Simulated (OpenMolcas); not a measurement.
**doublet SiHOF+: a chain of runs**

We compute a single-point energy (ROHF/STO-3G), then a single-point energy (CASSCF(3,3)/STO-3G), then a single-point energy (CASPT2(3,3)/STO-3G), then the energy (SC-NEVPT2(3,3)/STO-3G), then a single-point energy (MRCI(3,3)/STO-3G) of doublet SiHOF+. 

The calculation is run with OpenMolcas 26.06.

1 further run of the same task is left out (set aside as unsound or not needed).

### Step 1. The system as given

SiHOF+: 4 atoms, total charge +1, spin state doublet. SMILES of the parent species: `O[Si]F`. The shape is that of a GFN2-xTB optimisation. That shape belongs to the parent species and isn't relaxed for this state.

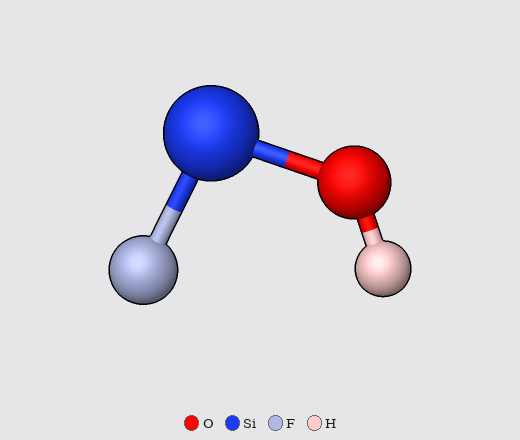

The structure, seen from a chosen angle (oxygen red, silicon blue, fluorine light blue, hydrogen pink).

### Step 2. The energy at ROHF/STO-3G (run 1)

The input, struct.xyz:

```xyz
4

O     -0.560720     0.735830    -0.178750
Si     0.270050     0.078240     1.029450
F      0.903200    -1.214360     0.226270
H     -0.612530     0.400300    -1.076970
```

The input, step1.inp:

```
&GATEWAY
  BASLIB=$CurrDir
  COORD=struct.xyz
  BASIS=STO-3G
  GROUP=NoSym

&SEWARD

&SCF
  UHF
  CHARGE=1
  SPIN=2
  SCRAMBLE=0.25
  PRORBITALS=1 1

&RASSCF
  FILEORB=$Project.UnaOrb
  SPIN=2
  NACTEL=1 0 0
  INACTIVE=15
  RAS2=1
  OUTORBITALS=Canonical
  ORBLISTING=Nothing
```

The basis set STO-3G is read from a file made from the Basis Set Exchange's data (not shown).

Command:

```bash
export MOLCAS_MEM=1860
pymolcas step1.inp > step1.log
```

What it wrote:

```text
--- Start Module: gateway ---
[...]
--- Stop Module: gateway /rc=_RC_ALL_IS_WELL_ ---
[...]
      Basis functions           20
[...]
--- Start Module: scf ---
[...]
       Convergence after  22 Iterations
[...]
::    Total SCF energy                               -457.8294761287
[...]
      Total spin, S                                     0.5204991946
[...]
--- Stop Module: scf /rc=_RC_ALL_IS_WELL_ ---
--- Start Module: rasscf ---
[...]
      Number of active orbitals                  1
[...]
      Spin quantum number                      0.5
[...]
      Active orbitals                            1
[...]
      Number of CSFs                             1
[...]
      Number of root(s) required                 1
[...]
      Convergence after 14 iterations
[...]
      printout of CI-coefficients larger than  0.05 for root  1
      energy=    -457.823627
      conf/sym  1     Coeff  Weight
             1  u   1.00000 1.00000
      Natural orbitals and occupation numbers for root  1
      sym 1:   1.000000
      ************************************************************************************************************************
      *                                                    Final results                                                     *
[...]
::    RASSCF root number  1 Total energy:   -457.82362698
[...]
      Total electronic charge=   31.000000
      Total            charge=    1.000000
[...]
      Dipole Moment (debye):
      Origin of the operator (angstrom)=    0.2365   -0.1361    0.4557
                   X=  1.2124E-03               Y=  1.0050E+00               Z=  2.1883E+00           Total=  2.4081E+00
      Center of Charge (angstrom)
[...]
--- Stop Module: rasscf /rc=_RC_ALL_IS_WELL_ ---
[...]
```

Wall time 1.9 s (1 thread of Intel Xeon 6975P-C (Granite Rapids), shared host); peak memory 0.37 GiB.

### Step 3. The energy at CASSCF(3,3)/STO-3G (run 2)

struct.xyz is that of step 2.

The input, step2.input:

```
&GATEWAY
  BASLIB=$CurrDir
  COORD=struct.xyz
  BASIS=STO-3G
  GROUP=NoSym

&SEWARD

&RASSCF
  FILEORB=$CurrDir/step1.RasOrb
  SPIN=2
  NACTEL=3 0 0
  INACTIVE=14
  RAS2=3
  ORBLISTING=Nothing
  ORBAPPEAR=Compact
```

The basis set STO-3G is read from a file made from the Basis Set Exchange's data (not shown).

Command:

```bash
export MOLCAS_MEM=1860
pymolcas step2.input > step2.log
```

What it wrote:

```text
--- Start Module: gateway ---
[...]
--- Stop Module: gateway /rc=_RC_ALL_IS_WELL_ ---
--- Start Module: seward ---
[...]
      Basis functions           20
--- Stop Module: seward /rc=_RC_ALL_IS_WELL_ ---
--- Start Module: rasscf ---
[...]
      Number of active orbitals                  3
[...]
      Spin quantum number                      0.5
[...]
      Active orbitals                            3
[...]
      Number of CSFs                             8
[...]
      Number of root(s) required                 1
[...]
      Convergence after 17 iterations
[...]
      printout of CI-coefficients larger than  0.05 for root  1
      energy=    -457.835887
      conf/sym  111     Coeff  Weight
             1  2u0  -0.98695 0.97407
             4  udu   0.08225 0.00677
             8  0u2  -0.13002 0.01691
      Natural orbitals and occupation numbers for root  1
      sym 1:   1.957168   1.000000   0.042832
      ************************************************************************************************************************
      *                                                    Final results                                                     *
[...]
::    RASSCF root number  1 Total energy:   -457.83588712
[...]
      Total electronic charge=   31.000000
      Total            charge=    1.000000
[...]
      Dipole Moment (debye):
      Origin of the operator (angstrom)=    0.2365   -0.1361    0.4557
                   X= -4.0104E-01               Y=  1.3423E+00               Z=  1.6456E+00           Total=  2.1612E+00
      Center of Charge (angstrom)
[...]
--- Stop Module: rasscf /rc=_RC_ALL_IS_WELL_ ---
[...]
```

It took 1.4 s on 1 thread of Intel Xeon 6975P-C (Granite Rapids), shared host; peak memory 0.37 GiB.

### Step 4. A single-point energy at CASPT2(3,3)/STO-3G (run 3)

struct.xyz is that of step 3.

The input, step3.inp:

```
&GATEWAY
BASLIB=$CurrDir
COORD=struct.xyz
BASIS=STO-3G
GROUP=NoSym
&SEWARD
&RASSCF
FILEORB=$CurrDir/step2.RasOrb
SPIN=2
NACTEL=3 0 0
INACTIVE=14
RAS2=3
ORBLISTING=Nothing
ORBAPPEAR=Compact
&CASPT2
IMAGINARY=0.1
FROZEN=7
```

The basis set STO-3G is read from a file made from the Basis Set Exchange's data (not shown).

Command:

```bash
export MOLCAS_MEM=1860
pymolcas step3.inp > step3.log
```

What it wrote:

```text
--- Start Module: gateway ---
[...]
--- Stop Module: gateway /rc=_RC_ALL_IS_WELL_ ---
[...]
      Basis functions           20
[...]
--- Start Module: rasscf ---
[...]
      Number of active orbitals                  3
[...]
      Spin quantum number                      0.5
[...]
      Active orbitals                            3
[...]
      Number of CSFs                             8
[...]
      Number of root(s) required                 1
[...]
      Convergence after  4 iterations
[...]
      printout of CI-coefficients larger than  0.05 for root  1
      energy=    -457.835887
      conf/sym  111     Coeff  Weight
             1  2u0  -0.98696 0.97408
             4  udu   0.08223 0.00676
             8  0u2  -0.12999 0.01690
      Natural orbitals and occupation numbers for root  1
      sym 1:   1.957186   1.000000   0.042814
      ************************************************************************************************************************
      *                                                    Final results                                                     *
[...]
::    RASSCF root number  1 Total energy:   -457.83588714
[...]
      Total electronic charge=   31.000000
      Total            charge=    1.000000
[...]
      Dipole Moment (debye):
      Origin of the operator (angstrom)=    0.2365   -0.1361    0.4557
                   X= -4.0083E-01               Y=  1.3418E+00               Z=  1.6454E+00           Total=  2.1607E+00
      Center of Charge (angstrom)
[...]
--- Stop Module: rasscf /rc=_RC_ALL_IS_WELL_ ---
--- Start Module: caspt2 ---
[...]
 ###    WARNING: User changed nr of frozen orbitals.                         ###
 ###############################################################################
[...]
      E2 (Variational):          -0.0939367291
      Total energy:            -457.9298238693
[...]
      Reference weight:           0.95280
[...]
::    CASPT2 Root  1     Total energy:   -457.92982387
[...]
--- Stop Module: caspt2 /rc=_RC_ALL_IS_WELL_ ---
[...]
```

It took 1.6 s on 1 thread of Intel Xeon 6975P-C (Granite Rapids), shared host; peak memory 0.37 GiB.

### Step 5. A single-point energy at SC-NEVPT2(3,3)/STO-3G (run 4)

struct.xyz is that of step 4.

The input, step4.inp:

```
&GATEWAY
BasLib
$CurrDir
Coord
struct.xyz
Basis
STO-3G
Group
NoSym
&SEWARD
&RASSCF
FileOrb
$CurrDir/step2.RasOrb
Spin
2
Nactel
3 0 0
Inactive
14
Ras2
3
OrbListing
Nothing
OrbAppear
Compact
&CASPT2
SC-NEVPT2
Frozen
7
```

The basis set STO-3G is read from a file made from the Basis Set Exchange's data (not shown).

Command:

```bash
export MOLCAS_MEM=1860
pymolcas step4.inp > step4.log
```

What it wrote:

```text
--- Start Module: gateway ---
[...]
--- Stop Module: gateway /rc=_RC_ALL_IS_WELL_ ---
[...]
      Basis functions           20
[...]
--- Start Module: rasscf ---
[...]
      Number of active orbitals                  3
[...]
      Spin quantum number                      0.5
[...]
      Active orbitals                            3
[...]
      Number of CSFs                             8
[...]
      Number of root(s) required                 1
[...]
      Convergence after  4 iterations
[...]
      printout of CI-coefficients larger than  0.05 for root  1
      energy=    -457.835887
      conf/sym  111     Coeff  Weight
             1  2u0  -0.98696 0.97408
             4  udu   0.08223 0.00676
             8  0u2  -0.12999 0.01690
      Natural orbitals and occupation numbers for root  1
      sym 1:   1.957186   1.000000   0.042814
      ************************************************************************************************************************
      *                                                    Final results                                                     *
[...]
::    RASSCF root number  1 Total energy:   -457.83588714
[...]
      Total electronic charge=   31.000000
      Total            charge=    1.000000
[...]
      Dipole Moment (debye):
      Origin of the operator (angstrom)=    0.2365   -0.1361    0.4557
                   X= -4.0083E-01               Y=  1.3418E+00               Z=  1.6454E+00           Total=  2.1607E+00
      Center of Charge (angstrom)
[...]
--- Stop Module: rasscf /rc=_RC_ALL_IS_WELL_ ---
--- Start Module: caspt2 ---
[...]
 ###    WARNING: User changed nr of frozen orbitals.                         ###
 ###############################################################################
[...]
      E2 (Variational):          -0.0976896478
[...]
      E2 (Variational):          -0.0973990177
      Total energy:            -457.9332861579
[...]
      Reference weight:           0.94869
[...]
::    SC-NEVPT2 Root  1     Total energy:   -457.93328616
[...]
--- Stop Module: caspt2 /rc=_RC_ALL_IS_WELL_ ---
[...]
```

Wall time 1.2 s (1 thread of Intel Xeon 6975P-C (Granite Rapids), shared host); peak memory 0.37 GiB.

### Step 6. The energy at MRCI(3,3)/STO-3G (run 5)

struct.xyz is that of step 5.

The input, step5.inp:

```
>>> EXPORT MOLCAS_PRINT=2
&gateway
baslib=$CurrDir
coord=struct.xyz
basis=STO-3G
group=NoSym
&seward
&rasscf
fileorb=$CurrDir/step2.RasOrb
spin=2
nactel=3 0 0
inactive=14
ras2=3
orblisting=Nothing
orbappear=Compact
&motra
lumorb
frozen=7
&guga
electrons=17
spin=2
inactive=7
active=3
ciall=1
&mrci
sdci
```

The basis set STO-3G is read from a file made from the Basis Set Exchange's data (not shown).

Command:

```bash
export MOLCAS_MEM=1860
pymolcas step5.inp > step5.log
```

What it wrote:

```text
--- Start Module: gateway ---
[...]
--- Stop Module: gateway /rc=_RC_ALL_IS_WELL_ ---
[...]
      Basis functions           20
[...]
      Number of active orbitals                  3
[...]
      Spin quantum number                      0.5
[...]
      Active orbitals                            3
[...]
      Number of CSFs                             8
[...]
      Number of root(s) required                 1
[...]
      Convergence after  4 iterations
[...]
      printout of CI-coefficients larger than  0.05 for root  1
      energy=    -457.835887
      conf/sym  111     Coeff  Weight
             1  2u0  -0.98696 0.97408
             4  udu   0.08223 0.00676
             8  0u2  -0.12999 0.01690
      Natural orbitals and occupation numbers for root  1
      sym 1:   1.957186   1.000000   0.042814
      ************************************************************************************************************************
      *                                                    Final results                                                     *
[...]
::    RASSCF root number  1 Total energy:   -457.83588714
[...]
      Dipole Moment (debye):
      Origin of the operator (angstrom)=    0.2365   -0.1361    0.4557
                   X= -4.0083E-01               Y=  1.3418E+00               Z=  1.6454E+00           Total=  2.1607E+00
      Center of Charge (angstrom)
[...]
      *** WARNING: Default frozen orbitals is overwritten by user input.
      *** Default values:   4
[...]
--- Start Module: guga ---
[...]
--- Stop Module: guga /rc=_RC_ALL_IS_WELL_ ---
--- Start Module: mrci ---
[...]
       (But an ACPF correction will be computed)
       USE THE DEFAULT ACPF G-VALUE GFAC=  0.11764705882352941
[...]
                      CI ENERGY:  -457.95115979
[...]
                ACPF CORRECTION:    -0.01087588
[...]
      Total electronic charge=   31.000000
      Total            charge=    1.000000
[...]
     ACPF CORRECTION:     -0.01087588
[...]
  CI State   1     Total energy:   -457.95115979     QDav:     -0.01248303     QACPF:     -0.01087588
[...]
--- Stop Module: mrci /rc=_RC_ALL_IS_WELL_ ---
[...]
```

It took 1.9 s on 1 thread of Intel Xeon 6975P-C (Granite Rapids), shared host; peak memory 0.37 GiB.

### Step 7. Summary of results

| quantity | value |
| --- | --- |
| run 1, ROHF/STO-3G: total energy | -457.82363 Eh |
| run 2, CASSCF(3,3)/STO-3G: total energy | -457.83589 Eh |
| run 3, CASPT2(3,3)/STO-3G: total energy | -457.92982 Eh |
| run 4, SC-NEVPT2(3,3)/STO-3G: total energy | -457.93329 Eh |
| run 5, MRCI(3,3)/STO-3G: total energy | -457.95116 Eh |

What this shows: Mulliken charges (run 1, ROHF/STO-3G) run from -0.44 on O1 to +1.31 on Si2; they depend strongly on the basis. Mulliken charges (run 2, CASSCF(3,3)/STO-3G) run from -0.38 on O1 to +1.24 on Si2. Mulliken charges (run 3, CASPT2(3,3)/STO-3G) of the CASSCF density run from -0.38 on O1 to +1.24 on Si2; they depend strongly on the basis. Mulliken charges (run 5, MRCI(3,3)/STO-3G) of the CASSCF density run from -0.38 on O1 to +1.24 on Si2; they depend strongly on the basis.
